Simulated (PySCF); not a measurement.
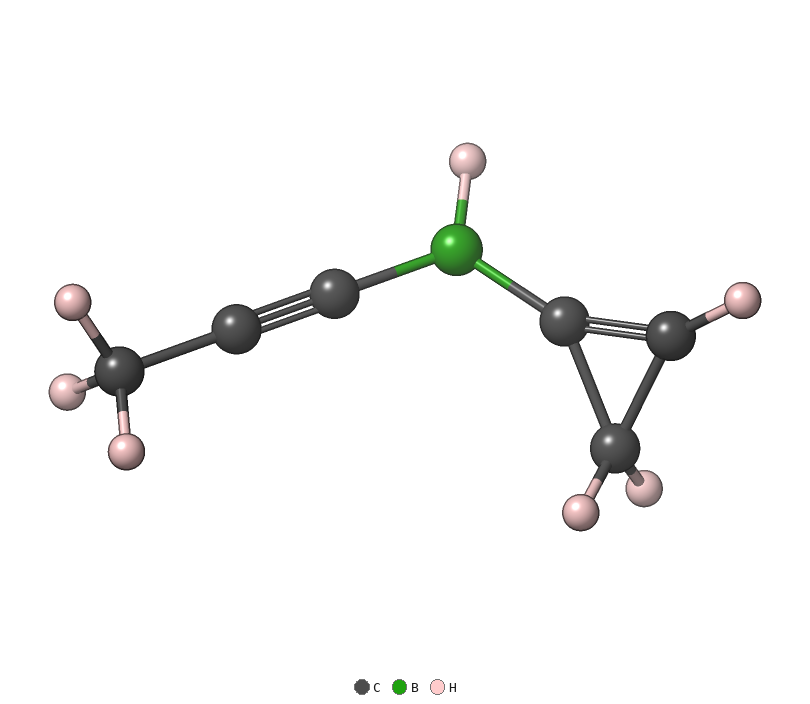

The geometry was computed by an optimisation with GFN2-xTB. No frequency run is at hand to confirm it as a minimum. Properties computed with PBE0/def2-SVPD, gas phase (PySCF 2.14.0). Excitations: vertical, linear response.

Computed properties:

The species is C6H7B (`CC#CBC1=CC1`).
- dipole moment: 1.66 D
- HOMO energy (Kohn–Sham orbital): −7.12 eV
- LUMO energy (Kohn–Sham orbital): −2.09 eV
- HOMO–LUMO gap: 5.03 eV
- mean static polarisability: 88.9 bohr³
- lowest vertical singlet excitation: 3.79 eV
- its oscillator strength: 0.001
- brightest of the 8 lowest singlets: 4.08 eV
- its oscillator strength: 0.13

The geometry is semi-empirical. Around B such bond lengths and angles can be off by a tenth of an ångström or more and by several degrees, and values that hang on the shape move with them.

The TDDFT PBE0/def2-SVPD run behind this (14 atoms in its input) took 40 s (wall time) on one thread of Arm Neoverse N1, with a peak memory of 0.77 GiB. The host was shared with other jobs, which can slow a run.
